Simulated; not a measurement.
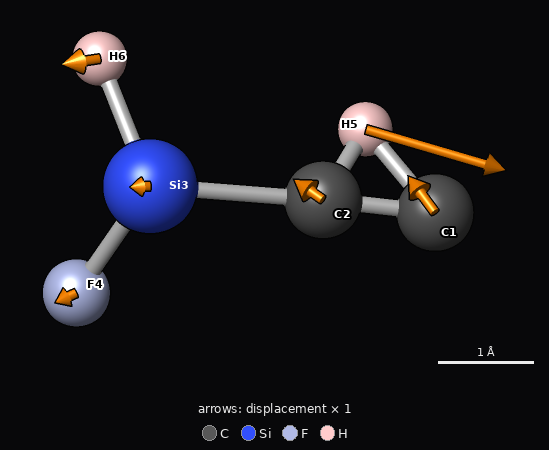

This is a relaxation of C2H2FSi (multiplicity 2). The starting structure is drawn; orange arrows show the displacements, at their true length. The two geometries are superimposed by the best rigid fit.

A ball-and-stick model, seen face on.

The run was meant to prepare an end point of a later path (hydrogen shift) calculation, from a guessed geometry; whether the relaxed structure still is that end point isn't judged here.

All numbers below come from an electronic-structure code, UKS PBE-D4/def2-SVP.

Input
```yaml
crystal:
  periodic: [false, false, false]
  atoms:
    - { symbol: C, position_ang: [0.1611, -0.7167, -1.6032] }
    - { symbol: C, position_ang: [0.1984, -0.2238, -0.5061] }
    - { symbol: Si, position_ang: [0.3036, 0.4798, 1.2092] }
    - { symbol: F, position_ang: [-0.4787, -0.4111, 2.2057] }
    - { symbol: H, position_ang: [-0.42801, 0.30288, -1.22605] }
    - { symbol: H, position_ang: [-0.1708, 1.8895, 1.2641] }
magnetization:
  spin_polarized: true
  initial_magnetization: 1
basis:
  gaussian: { orbitals: def2-SVP }
hamiltonian:
  xc: pbe
  dispersion: d4
relax:
  f_tol: 0.02
  max_steps: 50
output:
  orbitals: {}
```

Command:
```bash
dft run input.yaml --threads 2 --pin off --max-ram 3072MiB --backend cpu --events-out ev --progress --plain --runs-dir out
```

Atoms of which element are displaced furthest, and by how much?

Answer. Hydrogen: up to 1.56 Å, against 0.53 Å for carbon.

What did the optimiser do to the structure, and how much energy did it gain?

Answer. The energy falls by 63.5 kcal/mol in 22 accepted moves (23 points after the start). Largest force component: 8.8 eV/Å at the start, 0.015 eV/Å at the end. The line search rejected the trial step at point 7 of the run, counted from 0. The atom that moves furthest after the best rigid fit is H5 (1.56 Å). By element the largest moves are H 1.56 Å, C 0.53 Å, F 0.27 Å, Si 0.24 Å. Some distances before and after: C2–H5 1.090 → 2.316 Å, C1–H5 1.236 → 1.083 Å, Si3–F4 1.549 → 1.643 Å, C2–Si3 1.857 → 1.819 Å. Bonds break, among them: C2–H5 (1.09 → 2.32 Å). Bond angles that change, for instance: C2–C1–H5 53.1° → 179.1°, C1–C2–Si3 177.6° → 172.9°, F4–Si3–H6 111.1° → 108.6°. Cost: 23 s on 2 threads of Intel(R) Xeon(R) Platinum 8488C (Sapphire Rapids), with other jobs on the host, peak memory 0.17 GiB.
